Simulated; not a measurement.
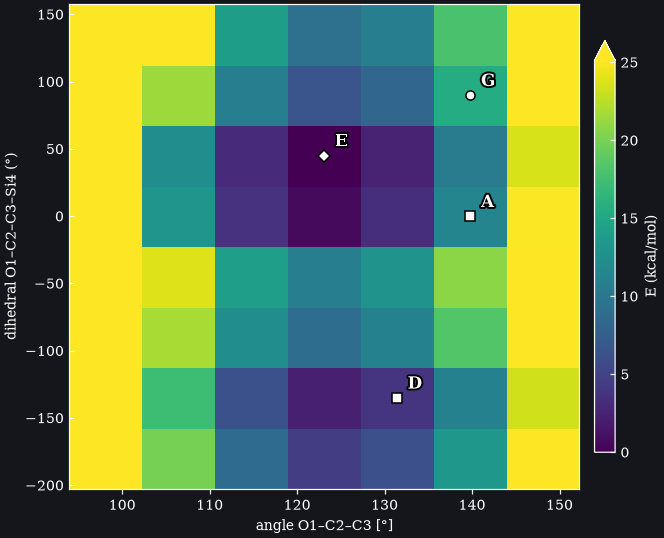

C2H6O2Si2, SMILES O=CC1([SiH3])O[SiH2]1. Coordinates scanned: (1) angle O1–C2–C3; (2) dihedral O1–C2–C3–Si4. Nothing is relaxed (all other coordinates rigid). Grid: 7 × 8 points. Points are written as (first, second). Energies: kcal/mol, counted from the lowest grid point. Energies and slopes of some neighbouring points disagree (a jump in structure or state, or too coarse a mesh). All numbers below come from RKS r2SCAN-D4/def2-SVP.

In the figure: one coloured cell a grid point, one colour for all values above the top of the scale, lettered points.

> Rank the lettered points by energy, lowest first.

E (0.0 kcal/mol), D (3.8 kcal/mol), A (11.4 kcal/mol), G (15.4 kcal/mol).

The run behind this (12 atoms in its input) took 12 min on one thread of Arm Neoverse V1. The host was shared, so the time is rough. The program was a development build.
